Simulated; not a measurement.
# Run report: C3H4F2, single-point calculation

The run: single-point calculation of C3H4F2, SMILES FC=CCF. Method and program: wB97M-V/def2-SVP, RKS.

The geometry was optimised with r2SCAN/def2-SVP.

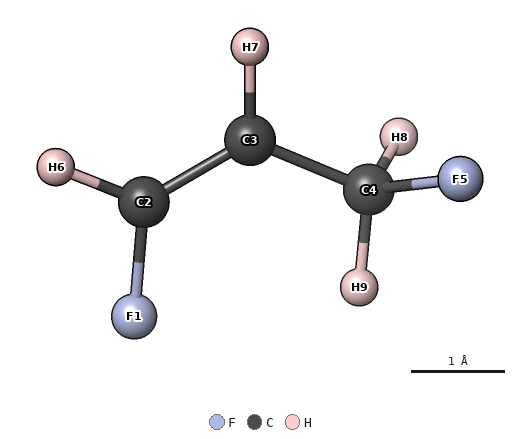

The structure as given in the input (ball-and-stick view, seen at an oblique angle; atoms are numbered from 1 in the order of the input).

### Results in brief

- outcome: converged
- total energy: −316.017994 hartree
- basis functions: 90
- SCF solution under orbital rotations: stable
- hardware: 1 thread of Arm Neoverse V2, 24 GiB of memory available, shared host
- wall time: 8.7 s
- peak memory: 0.23 GiB

### Input file
```yaml
crystal:
  periodic: [false, false, false]
  atoms:
    - symbol: F
      position_ang: [-1.785681, 0.678537, -0.744493]
    - symbol: C
      position_ang: [-0.765045, -0.086882, -1.150795]
    - symbol: C
      position_ang: [0.282533, -0.352354, -0.368892]
    - symbol: C
      position_ang: [0.447687, 0.162802, 1.019726]
    - symbol: F
      position_ang: [1.677049, 0.790121, 1.153269]
    - symbol: H
      position_ang: [-0.906116, -0.461213, -2.169956]
    - symbol: H
      position_ang: [1.071625, -0.991765, -0.776686]
    - symbol: H
      position_ang: [0.417067, -0.666610, 1.750940]
    - symbol: H
      position_ang: [-0.350519, 0.881064, 1.269786]
basis:
  gaussian:
    orbitals: def2-SVP
hamiltonian:
  xc: {name: wB97M-V}
```

Command:
```bash
dft run in.yaml --threads 1 --pin off --max-ram 3480MiB --events-out events.jsonl --progress --plain --runs-dir runs
```

### Log
```
Functional definition: wB97M-V
  name "wB97M-V"
  parameter omega = 0.3/bohr
  parameter cx = 0.15
  parameter cx01 = 1.007
  parameter cx10 = 0.259
  parameter css00 = 0.443
  parameter css04 = -1.437
  parameter css10 = -4.535
  parameter css20 = -3.390
  parameter css43 = 4.278
  parameter cos00 = 1.000
  parameter cos10 = 1.358
  parameter cos20 = 2.924
  parameter cos21 = -8.812
  parameter cos60 = -1.390
  parameter cos61 = 9.142
  parameter b = 6.0
  parameter c = 0.01
  gx(w, u) = 1 - cx + cx01*u + cx10*w
  gss(w, u) = css00 + css04*u^4 + css10*w + css20*w^2 + css43*w^4*u^3
  gos(w, u) = cos00 + cos10*w + (cos20 + cos21*u)*w^2 + (cos60 + cos61*u)*w^6
  exchange = spin_sum(e_x_unif_sr(omega)*gx(b97_w, b97_u_x)) + cx*exact_x_sr(omega) + exact_x_lr(omega)
  correlation = spin_sum(e_c_pw_mod_same_spin*gss(b97_w, b97_u_same))
      + integral(e_c_pw_mod_opposite_spin*gos(b97_w_opposite, b97_u_opposite)) + vv10(b, c)
1002 factors; their error is unknown
214 factors; integrals over basis functions are off by at most 8.7e-6 eV
mean field evaluation 1: about -8597.2989 eV, gradient 3.1e1 eV
mean field evaluation 2: about -8598.2508 eV, gradient 2.4e1 eV
mean field evaluation 4: about -8599.3119 eV, gradient 1.1e0 eV
mean field evaluation 8: about -8599.2875 eV, gradient 2.6e-1 eV
mean field evaluation 16: about -8599.2877 eV, gradient 2.1e-5 eV
mean field -8599.28767127 eV, -316.0179931128 hartree, gradient 2.1e-5 eV, S^2 0.000000; 0 other end points of the search recorded, 0 dependent functions left out
reference -8599.28770212 eV, -316.0179942462 hartree; 20, 20 occupied and 70, 70 virtual orbitals, 1002 factors
Total energy: -8599.28770212 eV, -316.0179942462 hartree
```
